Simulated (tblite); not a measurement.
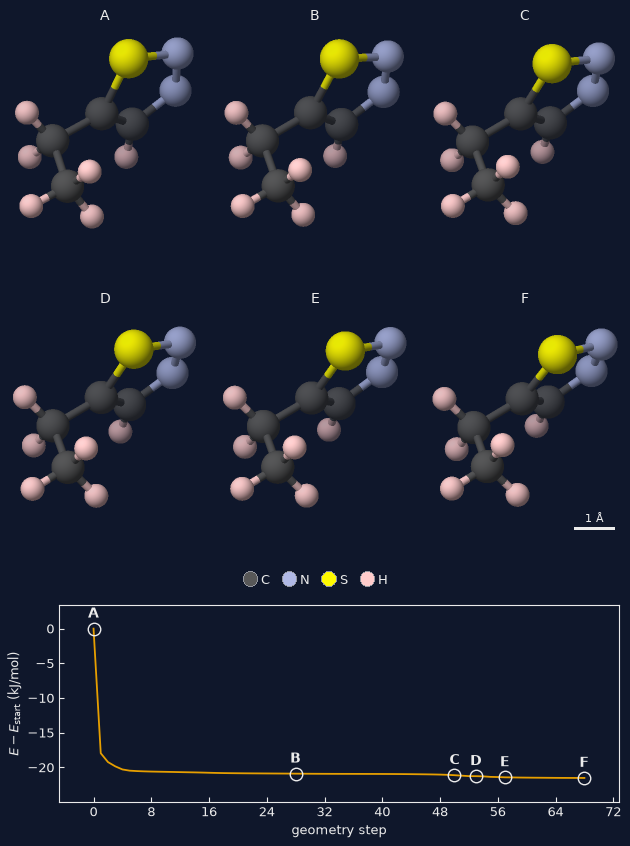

Frames of a relaxation of C₄H₆N₂S, marked on the history of the run. A ball-and-stick model, seen from a free direction.

Computed with tblite, GFN2-xTB geometry optimisation, gas phase. 

Question: Describe the path.

Answer: Over 68 geometry steps the energy falls by 21.5 kJ/mol. An H atom moves most after the best rigid fit: 0.51 Å. Largest moves by element: H 0.51 Å, S 0.43 Å, N 0.24 Å, C 0.21 Å. Some distances before and after: N–N 1.324 → 1.253 Å, C–N 1.383 → 1.340 Å, C–C 1.503 → 1.485 Å, C–H 1.089 → 1.074 Å. Bond angles that change, for instance: C–N–N 110.9° → 115.0°, C–C–N 115.9° → 113.5°, C–C–S 121.7° → 123.8°. Groups turn about C–C by about 25°. From step 0 to 28: an N atom moves most (0.09 Å), energy −20.9 kJ/mol. From step 28 to 50: S and H atoms move most (0.16 Å), energy −0.22 kJ/mol. From step 50 to 53: an H atom moves most (0.12 Å), energy −0.14 kJ/mol. From step 53 to 57: an H atom moves most (0.07 Å), energy −0.17 kJ/mol. From step 57 to 68: an H atom moves most (0.13 Å), energy −0.09 kJ/mol.

```csv
step,"E − E(0), kJ/mol"
0,0.00
1,-17.95
2,-19.23
3,-19.84
4,-20.29
5,-20.47
6,-20.53
7,-20.57
8,-20.60
9,-20.62
10,-20.64
13,-20.70
16,-20.77
19,-20.83
22,-20.86
25,-20.88
28,-20.90
31,-20.92
34,-20.93
37,-20.94
41,-20.95
44,-20.97
47,-21.01
50,-21.12
53,-21.26
56,-21.39
59,-21.46
62,-21.49
65,-21.51
68,-21.52
```

Run time: the GFN2-xTB geometry optimisation behind this (13 atoms in its input) needed 0.28 s of wall time on one thread of Arm Neoverse V2, with a peak memory of 0.18 GiB. The host was shared with other jobs, which can slow a run.
